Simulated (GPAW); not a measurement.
# Transmission: H₂ in line between two carbon chains

The transmission of H₂ in line between two carbon chains, at zero bias (PBE in GPAW, DZP basis). The grey steps count the channels that the perfect lead has open at each energy, the most that could pass. The atoms stand where they were built, without relaxation. Both spins are treated alike.

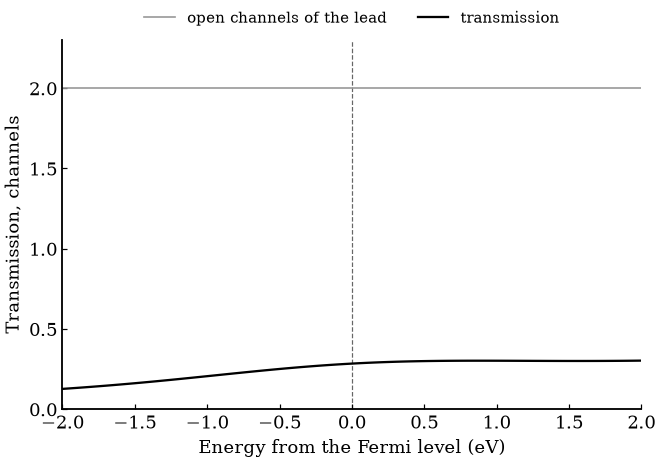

At the Fermi level the lead offers two channels for each spin, of which 0.284 gets through. That makes a conductance of 0.284 G₀ (G₀ = 2e²/h). The leads are straight, evenly spaced chains, which a free chain of such atoms needn't be.

Unless a measurement is named, the values are calculated.

Cost of the run (GPAW, transmission, PBE, LCAO, HC6, 14 atoms, k-mesh 1×1×5, basis dzp, transverse mesh 1×1): 20 s of wall time on 1 thread of Arm Neoverse V2, shared host.
